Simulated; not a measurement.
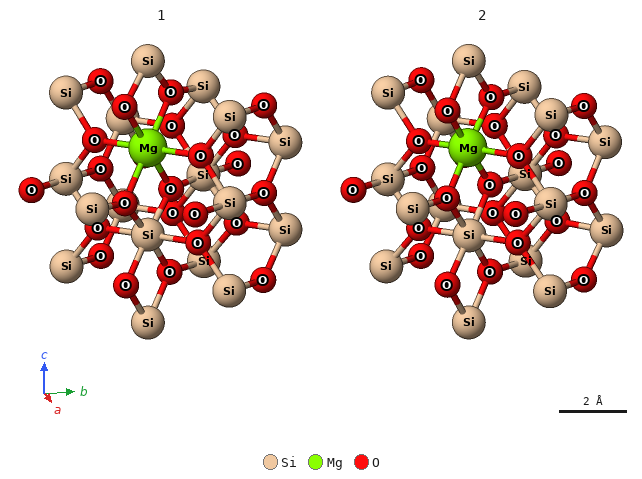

Two geometries of a defect cell of composition Si$_{23}$MgO$_{48}$, drawn at one scale. One is the start of a relaxation, the other its converged end. Style: ball-and-stick. Shown: the atoms within 4.2 Å of the atom that moves most (axes of the cell of the calculation (origin shifted)), slightly off an axis.

Computed with an electronic-structure code, DFT, PBEsol, PAW, plane waves. Set-up: plane-wave cutoff 420 eV; k-point mesh 1 × 1 × 1; mesh shifted by (0.25, 0.25, 0.25); no spin polarisation; atoms relaxed in a fixed cell; force threshold 0.03 eV/Å; at most 80 steps.

Which geometry has the lower energy?

Answer. Structure 1 is the relaxed one. The atoms of the start lie slightly off their symmetric places, so part of the fall in energy undoes that. Over 4 geometry steps the energy falls by 3.220 eV per cell of the calculation. Largest force component: 3.9 eV/Å at the start, 0.0098 eV/Å at the end. An O atom moves most: 0.17 Å along [−1 1 −2]. By element the largest moves are O 0.17 Å, Si 0.07 Å, Mg 0.04 Å. The lattice vectors keep their values. Near-neighbour distances that change, for instance: Mg–O 1.755 → 1.923 Å, Mg–O 1.778 → 1.933 Å, O–Si 1.863 → 1.711 Å, O–Si 1.832 → 1.692 Å. Among the angles between lasting bonds that change: O–Si–O 80.5° → 91.9°, Si–O–Si 128.9° → 140.2°, Si–O–Si 131.3° → 140.2°. The run took 25 s on 7 threads of Arm Neoverse-V2, peak memory 1.3 GiB.

Limits of the set-up: the periodic images lie only 8.0 Å apart, so the values are limited by the cell's size.
